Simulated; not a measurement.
Run report: EuCo2P2, geometry relaxation (part 1 of 2)

- system: EuCo2P2 (I4/mmm, 5 atoms in the cell)
- method: DFT, PBE, plane waves, PAW, Ueff = 6 eV on Eu f, spin-polarised

Figures and captions count atoms from 1; the log counts them from 0 in places.

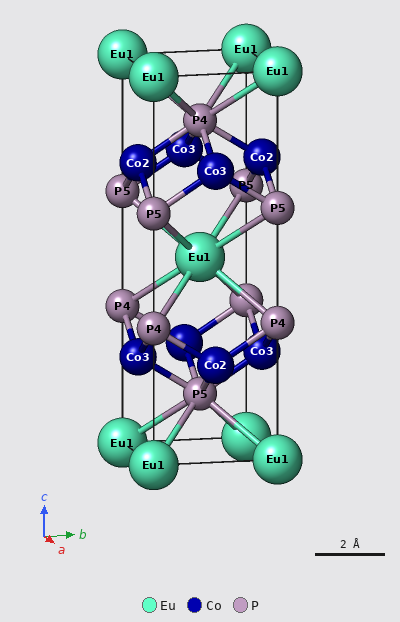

**Figure 1.** The starting structure (ball-and-stick view of the cell 2 times as large as that of the calculation, set on its symmetry axes, seen slightly off an axis; atoms are numbered from 1 in the order of the input).

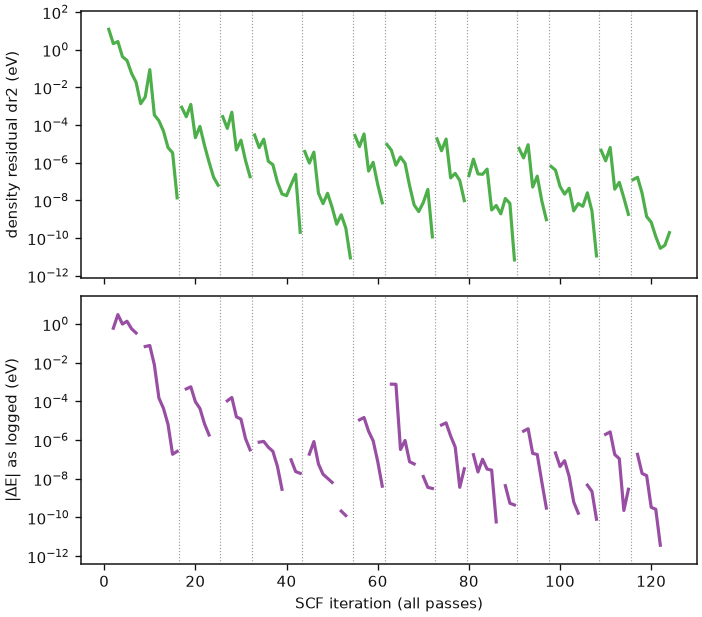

**Figure 2.** Convergence of the self-consistent field: density residual dr2 and size of the energy change against the SCF iteration. The dotted lines part the SCF passes of the relaxation: geometry steps, rejected trials and re-solves on a re-selected basis. The 13 passes take 7 to 16 iterations each, 124 in all.

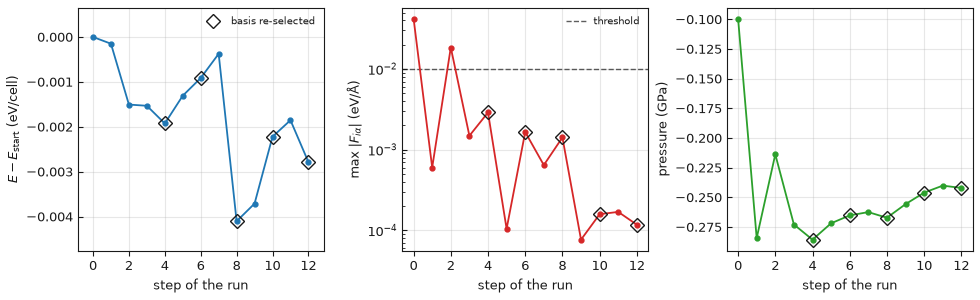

**Figure 3.** Progress of the relaxation, step by step (the first geometry is step 0 here and step 1 in the log). The atoms keep their places relative to the cell (all moves are under 0.005 Å). The space group stays I4/mmm (No. 139). After 7 geometry steps the energy has fallen by 1.9 meV per cell of the calculation. Largest force component: 0.042 eV/Å at the start, 0.00012 eV/Å at the end. Pressure: −0.10 GPa at the start and −0.24 GPa at the end. The basis was re-selected 4 times at an unchanged geometry, which shifts the energy a little without any move. The energy change given includes the shifts at the re-selections in mid-walk, which come without any move. A last SCF at the same geometry on a re-selected plane-wave basis shifts the energy by −0.9 meV per cell of the calculation. (Atoms are counted from 1 in the order of the input.)

The input that produced these results follows, with the program's output.

**Input file**
```yaml
crystal:
  lattice:
    - [-1.8716808669, 1.8716808669, 5.784664692]
    - [1.8716808669, -1.8716808669, 5.784664692]
    - [1.8716808669, 1.8716808669, -5.784664692]
  atoms:
    - { symbol: Eu, position: [0.0, 0.0, 0.0], spin: 7.61 }
    - { symbol: Co, position: [0.75, 0.25, 0.5], spin: 0.31 }
    - { symbol: Co, position: [0.25, 0.75, 0.5], spin: 0.31 }
    - { symbol: P, position: [0.3520336878, 0.3520336878, 0.0] }
    - { symbol: P, position: [0.6479663122, 0.6479663122, 0.0] }
basis:
  ecutwfc: 300
  ecutrho_ratio: 4
kpoints:
  mp_grid: { grid: [6, 6, 6] }
hamiltonian:
  xc: pbe
  hubbard:
    sites:
      - { species: Eu, l: f, u_eff: 6.0, starting_ns: start.occupation_matrices }
    ns_hold: { iters: 6 }
scf:
  occupations: { method: gaussian, width: 0.05 }
  lower_state_search: "off"
output:
  forces: true
  stress: true
  eigenvalues: true
  populations: true
magnetization:
  spin_polarized: true
relax:
  f_tol: 0.01
  max_steps: 40
  cell: { stress_tol: 0.1, fix: [volume] }
```

Command:
```bash
dft run input.yaml --threads 2 --pin off --max-ram 5120MiB --backend cpu --events-out ev --progress --plain --runs-dir out
```

**Output**
```
Warning: basis.ecutwfc = 300 eV is below the records' recommended 420 eV, and the density's cutoff is lower with it unless basis.ecutrho_ratio is high enough to keep the records' density cutoff: compare with a run at a higher cutoff
Warning: basis.ecutrho_ratio = 4 (ecutrho = 1200 eV) is below the records' recommended 1680 eV
basis.fft_grid_basis auto: the FFT boxes are laid along the combinations [[1, 0, 1], [0, 1, 1], [0, 0, 1]] of the cell's own vectors, 3.743, 3.743 and 6.362 Å long. The dense box has 24×24×36 points. Along the cell's own vectors, as sized, it would have 36×36×36, 2.25 times as many. Of the 16 symmetry operations that the crystal satisfies within crystal.symmetry.tolerance (time reversal apart; of a slab, those that keep its plane) the dense box along the cell's own vectors carries 16, and the one as laid loses 12 of those. basis.fft_grid_basis: typed keeps the cell's own vectors: state it where this run's energies or levels are differenced outside the engine with another run's, or held beside a run that keeps those vectors.
Eu: projections on atomic orbitals take those of the free atom [Kr 4d10] 4f7 5s2 5p6 5d0 6s2, of charge +0.00 (hamiltonian.pseudopotentials.projection_atoms); the dataset's partial waves leave at most 1.0e-3 of an orbital's norm unspanned inside its sphere
Co: projections on atomic orbitals take those of the free atom [Ne] 3s2 3p6 3d7 4s2, of charge +0.00 (hamiltonian.pseudopotentials.projection_atoms); the dataset's partial waves leave at most 1.4e-6 of an orbital's norm unspanned inside its sphere
P: projections on atomic orbitals take those of the free atom [Ne] 3s2 3p3, of charge +0.00 (hamiltonian.pseudopotentials.projection_atoms); the dataset's partial waves leave at most 1.0e-7 of an orbital's norm unspanned inside its sphere
hamiltonian.hubbard.sites[].starting_ns: atoms 0 take their starting occupation matrices from start.occupation_matrices, whose run converged (SHA-256 )
Engine: dft, x86_64-unknown-linux-gnu
Pseudopotentials: kind: paw
Pseudopotential: Eu, paw, valence charge 17, recommended cutoff 420 eV (normal), Eu.paw
Pseudopotential: Co, paw, valence charge 17, recommended cutoff 420 eV (normal), Co.paw
Pseudopotential: P, paw, valence charge 5, recommended cutoff 420 eV (normal), P.paw
Functional definition: PBE
  parameter kappa = 0.804
  parameter beta = 0.06672455060314922
  exchange = pbe_x(kappa = kappa, mu = beta*pi^2/3)
  correlation = pbe_c(beta = beta)
Crystal: 5 atoms, lattice volume = 81.059 Å³
Basis set: ecut = 300 eV, 965 PW (Γ), FFT grids on a1+a3, a2+a3, a3, exchange–correlation on 48×48×72 points (8 copies of the dense FFT grid, shifted against one another)
Bands: 42, of which v1, the nominal top of the filled ones, is band 31 counted from 1 (30 counted from 0)
Symmetry: 16 space group operations
Space group: I4/mmm (ITA 139), of the structure as read, at distance tolerance 4.3e-5 Å
Magnetic group: BNS 139.531 (UNI 1191), of the structure as read, at distance tolerance 4.3e-5 Å
k-points: 30 of 216
Non-local potential: Eu, projectors of the file, l = 0: 3, l = 1: 2, l = 2: 2, l = 3: 3
Non-local potential: Co, projectors of the file, l = 0: 3, l = 1: 2, l = 2: 3, l = 3: 1
Non-local potential: P, projectors of the file, l = 0: 2, l = 1: 2, l = 2: 2
PAW form: soft (Blöchl's): semilocal exchange-correlation on the pseudo side does not see the compensation charge
PAW one-centre angular grid: Eu, 590 points (default); XC on 64 Gauss nodes
PAW one-centre angular grid: Co, 590 points (default); XC on 64 Gauss nodes
PAW one-centre angular grid: P, 110 points (default); XC on 64 Gauss nodes
Initial density: superposition of atomic densities (chi_scale 0.1, normalization cell)
Starting moments: Σ|m| = 8.23 μB on 3 of 5 sites
Initial wavefunctions: pseudopotential atomic-orbital guess
Functional: x = pbe(κ = 0.804, μ = 0.2195149727645171), c = pbe(β = 0.06672455060314922)
SCF iter   1: F=—  HF=-20531.877189 eV  |F-HF|=—  |Δ(HF+E_count)|=         —  Δρ=2.16e-1 (↑2.16e-1 ↓1.68e-1)  dr2=1.19e1  dr2_m=2.58e1  M=7.756 μB ∫|m|=7.800 μB  β_m=0.30  ethr=3.10e-3  ⟨swp⟩=6.8  Hψ=10316  notcnv=0  defer=1
preconditioner: auto → Kerker (q_TF=auto, 2.602 Å⁻¹)  [metal: Δε(μ)=0.049 eV  Ē_g=10.116 eV  σ=0.050 eV  W_gap=0.45  n_scr=24 (ndim 8)  ℏωp=27.0 eV  f_vac=0.000  D(μ)=3.80/eV (n_scr^D=32)]
spin=Collinear: Kerker preconditioning applied to the charge; magnetization (m = ρ↑ − ρ↓) channel mixes plain (no charge-response kernel on spin).
SCF iter   2: F=—  HF=-20532.469838 eV  |F-HF|=—  |Δ(HF+E_count)|=   5.93e-1  Δρ=1.46e-1 (↑1.46e-1 ↓1.16e-1)  dr2=2.05e0  dr2_m=1.24e1  M=7.849 μB ∫|m|=7.926 μB  β_m=1.00  ethr=3.10e-3  ⟨swp⟩=2.6  Hψ=4525  notcnv=0  defer=273
SCF iter   3: F=—  HF=-20529.471149 eV  |F-HF|=—  |Δ(HF+E_count)|=    3.00e0  Δρ=3.12e-2 (↑3.12e-2 ↓1.73e-2)  dr2=2.66e0  dr2_m=1.93e-1  M=7.781 μB ∫|m|=7.863 μB  β_m=1.00  ethr=3.10e-3  ⟨swp⟩=3.1  Hψ=4491  notcnv=0  defer=270
SCF iter   4: F=—  HF=-20530.444480 eV  |F-HF|=—  |Δ(HF+E_count)|=   9.73e-1  Δρ=8.68e-3 (↑8.68e-3 ↓6.36e-3)  dr2=4.17e-1  dr2_m=1.22e-2  M=7.632 μB ∫|m|=7.747 μB  β_m=0.30  ethr=3.10e-3  ⟨swp⟩=2.7  Hψ=3735  notcnv=0  defer=237
SCF iter   5: F=—  HF=-20531.804151 eV  |F-HF|=—  |Δ(HF+E_count)|=    1.36e0  Δρ=1.32e-2 (↑1.32e-2 ↓6.84e-3)  dr2=2.64e-1  dr2_m=1.19e-2  M=7.630 μB ∫|m|=7.770 μB  β_m=0.30  ethr=6.84e-4  ⟨swp⟩=3.1  Hψ=4274  notcnv=0  defer=236
SCF iter   6: F=—  HF=-20532.363435 eV  |F-HF|=—  |Δ(HF+E_count)|=   5.59e-1  Δρ=6.33e-3 (↑6.33e-3 ↓3.93e-3)  dr2=5.48e-2  dr2_m=7.67e-3  M=7.633 μB ∫|m|=7.768 μB  β_m=0.30  ethr=4.33e-4  ⟨swp⟩=2.4  Hψ=4634  notcnv=0  defer=230
SCF iter   7: F=—  HF=-20532.699206 eV  |F-HF|=—  |Δ(HF+E_count)|=   3.36e-1  Δρ=4.22e-3 (↑4.22e-3 ↓4.11e-3)  dr2=1.82e-2  dr2_m=8.92e-3  M=7.632 μB ∫|m|=7.763 μB  β_m=0.30  ethr=8.99e-5  ⟨swp⟩=2.5  Hψ=4507  notcnv=0  defer=230
Mixer restart at iter 7: flushing history
spin-set hold released at iteration 7 (site moments contracting): the magnetisation degrees of freedom join the quasi-Newton model from the next iteration; the mixer history was flushed
SCF iter   8: F=—  HF=-20532.834184 eV  |F-HF|=—  |Δ(HF+E_count)|=         —  Δρ=2.57e-3 (↑2.20e-3 ↓2.57e-3)  dr2=1.34e-3  dr2_m=3.94e-3  M=7.640 μB ∫|m|=7.774 μB  β_m=0.30  ethr=2.99e-5  ⟨swp⟩=2.1  Hψ=4403  notcnv=0  defer=230
SCF iter   9: F=—  HF=-20532.901445 eV  |F-HF|=—  |Δ(HF+E_count)|=   6.73e-2  Δρ=2.45e-3 (↑1.57e-3 ↓2.45e-3)  dr2=3.06e-3  dr2_m=2.55e-3  M=7.644 μB ∫|m|=7.778 μB  β_m=0.64  ethr=2.19e-6  ⟨swp⟩=2.0  Hψ=3951  notcnv=0  defer=230
SCF iter  10: F=—  HF=-20532.977222 eV  |F-HF|=—  |Δ(HF+E_count)|=   7.58e-2  Δρ=6.57e-3 (↑6.57e-3 ↓5.72e-3)  dr2=8.55e-2  dr2_m=4.36e-4  M=7.640 μB ∫|m|=7.783 μB  β_m=0.44  ethr=2.19e-6  ⟨swp⟩=3.1  Hψ=5259  notcnv=0  defer=230
SCF iter  11: F=—  HF=-20532.969538 eV  |F-HF|=—  |Δ(HF+E_count)|=   7.68e-3  Δρ=7.77e-4 (↑7.77e-4 ↓6.40e-4)  dr2=3.40e-4  dr2_m=3.50e-4  M=7.654 μB ∫|m|=7.791 μB  β_m=0.66  ethr=2.19e-6  ⟨swp⟩=2.7  Hψ=5098  notcnv=0  defer=229
SCF iter  12: F=—  HF=-20532.969685 eV  |F-HF|=—  |Δ(HF+E_count)|=   1.47e-4  Δρ=3.42e-4 (↑3.42e-4 ↓2.65e-4)  dr2=1.66e-4  dr2_m=4.64e-5  M=7.658 μB ∫|m|=7.797 μB  β_m=0.73  ethr=5.58e-7  ⟨swp⟩=2.1  Hψ=3345  notcnv=0  defer=227
SCF iter  13: F=—  HF=-20532.969728 eV  |F-HF|=—  |Δ(HF+E_count)|=   4.30e-5  Δρ=2.20e-4 (↑2.20e-4 ↓9.77e-5)  dr2=4.67e-5  dr2_m=1.55e-5  M=7.661 μB ∫|m|=7.801 μB  β_m=0.74  ethr=2.72e-7  ⟨swp⟩=2.0  Hψ=3495  notcnv=0  defer=227
SCF iter  14: F=—  HF=-20532.969734 eV  |F-HF|=—  |Δ(HF+E_count)|=   6.41e-6  Δρ=1.09e-4 (↑1.09e-4 ↓6.14e-5)  dr2=6.26e-6  dr2_m=5.10e-6  M=7.663 μB ∫|m|=7.804 μB  β_m=0.87  ethr=7.66e-8  ⟨swp⟩=2.0  Hψ=3309  notcnv=0  defer=227
SCF iter  15: F=—  HF=-20532.969735 eV  |F-HF|=—  |Δ(HF+E_count)|=   1.82e-7  Δρ=4.93e-5 (↑4.93e-5 ↓2.40e-5)  dr2=3.32e-6  dr2_m=1.44e-7  M=7.665 μB ∫|m|=7.806 μB  β_m=0.93  ethr=1.03e-8  ⟨swp⟩=2.0  Hψ=3534  notcnv=0  defer=227
SCF iter  16: F=-20532.969734 eV  HF=-20532.969734 eV  |F-HF|=4.50e-9  |Δ(HF+E_count)|=   2.57e-7  Δρ=3.84e-6 (↑3.84e-6 ↓2.49e-6)  dr2=1.34e-8  dr2_m=1.42e-9  M=7.665 μB ∫|m|=7.806 μB  ethr=1.64e-10  ⟨swp⟩=13.1  Hψ=14460  notcnv=0
SCF 1 converged in 16 iterations: F = -20532.969734 eV  dr2 = 1.34e-8
  greatest PAW one-centre occupation: 1.002 electrons in one spin orbital (limit 2), on the Co atom at site 2 (counted from 0), in its partial waves of l = 1
relax step   1: F+E_penalty+E_count = -20532.96973441 eV  Δ(F+E_penalty+E_count) = +0.000e0 eV  max|allowed force component| = 4.215e-2 eV/Å  Δτ_max = 0.0000 Å  P = -0.099 GPa  Ω = 81.059 Å³  fix = [volume]  reactions: volume -0.099 GPa  (16 SCF iters, dr2 threshold 1.00e-7 eV, accepted)
Initial density: handed on by an earlier stage of this run
Starting moments: Σ|m| = 8.23 μB on 3 of 5 sites; this step starts from the density that it was given
Initial wavefunctions: those handed on with the density
iter 1 solved again at ethr=1.41e-6 eV; its pass at ethr=3.10e-3 eV (dr2=8.60e-4 eV) is discarded
SCF iter   1: F=—  HF=-20532.968764 eV  |F-HF|=—  |Δ(HF+E_count)|=         —  Δρ=1.97e-3 (↑1.97e-3 ↓1.45e-3)  dr2=8.67e-4  dr2_m=2.00e-3  M=7.693 μB ∫|m|=7.829 μB  β_m=0.30  ethr=1.41e-6  ⟨swp⟩=2.9  Hψ=16111  notcnv=0
preconditioner: auto → Kerker (q_TF=auto, 2.602 Å⁻¹)  [metal: Δε(μ)=0.026 eV  Ē_g=10.103 eV  σ=0.050 eV  W_gap=0.29  n_scr=24 (ndim 8)  ℏωp=27.0 eV  f_vac=0.000  D(μ)=3.20/eV (n_scr^D=32)]
spin=Collinear: Kerker preconditioning applied to the charge; magnetization (m = ρ↑ − ρ↓) channel mixes plain (no charge-response kernel on spin).
SCF iter   2: F=—  HF=-20532.969198 eV  |F-HF|=—  |Δ(HF+E_count)|=   4.34e-4  Δρ=1.41e-3 (↑1.19e-3 ↓1.41e-3)  dr2=2.72e-4  dr2_m=1.17e-3  M=7.696 μB ∫|m|=7.833 μB  β_m=0.58  ethr=1.41e-6  ⟨swp⟩=2.2  Hψ=3382  notcnv=0
SCF iter   3: F=—  HF=-20532.969755 eV  |F-HF|=—  |Δ(HF+E_count)|=   5.57e-4  Δρ=1.52e-3 (↑1.52e-3 ↓4.62e-4)  dr2=1.22e-3  dr2_m=6.12e-4  M=7.709 μB ∫|m|=7.846 μB  β_m=0.79  ethr=4.46e-7  ⟨swp⟩=2.0  Hψ=4140  notcnv=0
SCF iter   4: F=—  HF=-20532.969850 eV  |F-HF|=—  |Δ(HF+E_count)|=   9.52e-5  Δρ=4.05e-4 (↑4.05e-4 ↓3.39e-4)  dr2=2.10e-5  dr2_m=9.95e-5  M=7.724 μB ∫|m|=7.864 μB  β_m=0.89  ethr=4.46e-7  ⟨swp⟩=2.0  Hψ=4032  notcnv=0
SCF iter   5: F=—  HF=-20532.969892 eV  |F-HF|=—  |Δ(HF+E_count)|=   4.24e-5  Δρ=2.93e-4 (↑2.93e-4 ↓1.03e-4)  dr2=8.32e-5  dr2_m=1.06e-5  M=7.736 μB ∫|m|=7.879 μB  β_m=0.84  ethr=3.45e-8  ⟨swp⟩=2.0  Hψ=4347  notcnv=0
SCF iter   6: F=—  HF=-20532.969886 eV  |F-HF|=—  |Δ(HF+E_count)|=   6.88e-6  Δρ=7.68e-5 (↑7.68e-5 ↓3.06e-5)  dr2=8.21e-6  dr2_m=9.27e-7  M=7.737 μB ∫|m|=7.881 μB  β_m=0.67  ethr=3.45e-8  ⟨swp⟩=2.0  Hψ=3866  notcnv=0
SCF iter   7: F=—  HF=-20532.969884 eV  |F-HF|=—  |Δ(HF+E_count)|=   1.81e-6  Δρ=1.79e-5 (↑1.39e-5 ↓1.79e-5)  dr2=1.07e-6  dr2_m=6.14e-8  M=7.737 μB ∫|m|=7.881 μB  β_m=0.67  ethr=1.35e-8  ⟨swp⟩=2.0  Hψ=3429  notcnv=0
Mixer restart at iter 7: flushing history
SCF iter   8: F=—  HF=-20532.969884 eV  |F-HF|=—  |Δ(HF+E_count)|=         —  Δρ=5.06e-6 (↑5.06e-6 ↓4.81e-6)  dr2=1.65e-7  dr2_m=4.97e-9  M=7.737 μB ∫|m|=7.881 μB  β_m=0.67  ethr=1.75e-9  ⟨swp⟩=2.0  Hψ=3416  notcnv=0
SCF iter   9: F=-20532.969884 eV  HF=-20532.969884 eV  |F-HF|=3.22e-8  |Δ(HF+E_count)|=   3.76e-8  Δρ=4.69e-6 (↑4.69e-6 ↓2.90e-6)  dr2=6.25e-8  dr2_m=3.91e-9  M=7.737 μB ∫|m|=7.881 μB  ethr=2.71e-10  ⟨swp⟩=5.8  Hψ=8611  notcnv=0
SCF 2 converged in 9 iterations: F = -20532.969884 eV  dr2 = 6.25e-8
relax step   2: F+E_penalty+E_count = -20532.96988436 eV  Δ(F+E_penalty+E_count) = -1.499e-4 eV  max|allowed force component| = 6.021e-4 eV/Å  Δτ_max = 0.0023 Å  P = -0.284 GPa  Ω = 81.059 Å³  energy of the carried Pulay correction = -1.929e-15 eV  fix = [volume]  reactions: volume -0.284 GPa  (9 SCF iters, dr2 threshold 5.00e-7 eV, accepted)
[... from here on the SCF iterations and repeated set-up lines of each step are left out, up to the last step ...]
SCF 3 converged in 7 iterations: F = -20532.971239 eV  dr2 = 1.78e-7
relax step   3: F+E_penalty+E_count = -20532.97123873 eV  Δ(F+E_penalty+E_count) = -1.354e-3 eV  max|allowed force component| = 1.846e-2 eV/Å  Δτ_max = 0.0007 Å  P = -0.214 GPa  Ω = 81.059 Å³  energy of the carried Pulay correction = -1.929e-15 eV  fix = [volume]  reactions: volume -0.214 GPa  (7 SCF iters, dr2 threshold 5.00e-7 eV, accepted)
SCF 4 converged in 11 iterations: F = -20532.971266 eV  dr2 = 1.99e-10
relax step   4: F+E_penalty+E_count = -20532.97126575 eV  Δ(F+E_penalty+E_count) = -2.702e-5 eV  max|allowed force component| = 1.490e-3 eV/Å  Δτ_max = 0.0015 Å  P = -0.273 GPa  Ω = 81.059 Å³  energy of the carried Pulay correction = -5.788e-15 eV  fix = [volume]  reactions: volume -0.273 GPa  (11 SCF iters, dr2 threshold 2.13e-8 eV, accepted)
SCF 5 converged in 11 iterations: F = -20532.971660 eV  dr2 = 8.75e-12
relax step   5: F+E_penalty+E_count = -20532.97165975 eV  Δ(F+E_penalty+E_count) = -3.940e-4 eV  max|allowed force component| = 2.895e-3 eV/Å  Δτ_max = 0.0000 Å  P = -0.286 GPa  Ω = 81.059 Å³  fix = [volume]  reactions: volume -0.286 GPa  stress off target by 2.90e-1 GPa on what of the cell is left free  SCF on the basis re-selected at this cell (its energy is not comparable with the rows above)  (11 SCF iters)
SCF 6 converged in 7 iterations: F = -20532.971042 eV  dr2 = 7.32e-9
relax step   6: F+E_penalty+E_count = -20532.97104245 eV  Δ(F+E_penalty+E_count) = +6.173e-4 eV  max|allowed force component| = 1.054e-4 eV/Å  Δτ_max = 0.0001 Å  P = -0.272 GPa  Ω = 81.059 Å³  energy of the carried Pulay correction = -7.510e-4 eV  fix = [volume]  reactions: volume -0.272 GPa  (7 SCF iters, dr2 threshold 2.11e-7 eV, accepted)
SCF 7 converged in 11 iterations: F = -20532.970648 eV  dr2 = 1.13e-10
relax step   7: F+E_penalty+E_count = -20532.97064772 eV  Δ(F+E_penalty+E_count) = +3.947e-4 eV  max|allowed force component| = 1.657e-3 eV/Å  Δτ_max = 0.0000 Å  P = -0.265 GPa  Ω = 81.059 Å³  fix = [volume]  reactions: volume -0.265 GPa  stress off target by 2.32e-1 GPa on what of the cell is left free  SCF on the basis re-selected at this cell (its energy is not comparable with the rows above)  (11 SCF iters)
SCF 8 converged in 7 iterations: F = -20532.970109 eV  dr2 = 9.53e-9
relax step   8: F+E_penalty+E_count = -20532.97010948 eV  Δ(F+E_penalty+E_count) = +5.382e-4 eV  max|allowed force component| = 6.465e-4 eV/Å  Δτ_max = 0.0001 Å  P = -0.262 GPa  Ω = 81.059 Å³  energy of the carried Pulay correction = -6.215e-4 eV  fix = [volume]  reactions: volume -0.262 GPa  (7 SCF iters, dr2 threshold 1.35e-7 eV, accepted)
SCF 9 converged in 11 iterations: F = -20532.973837 eV  dr2 = 6.82e-12
relax step   9: F+E_penalty+E_count = -20532.97383749 eV  Δ(F+E_penalty+E_count) = -3.728e-3 eV  max|allowed force component| = 1.420e-3 eV/Å  Δτ_max = 0.0000 Å  P = -0.267 GPa  Ω = 81.059 Å³  fix = [volume]  reactions: volume -0.267 GPa  stress off target by 1.63e-1 GPa on what of the cell is left free  SCF on the basis re-selected at this cell (its energy is not comparable with the rows above)  (11 SCF iters)
SCF 10 converged in 7 iterations: F = -20532.973444 eV  dr2 = 9.33e-10
```

Cost: the run behind this (5 atoms in its input) needed 44 s of wall time on 2 threads of Intel Xeon 6975P-C (Granite Rapids), with a peak memory of 0.56 GiB. The host was shared with other jobs. The program was a development build.
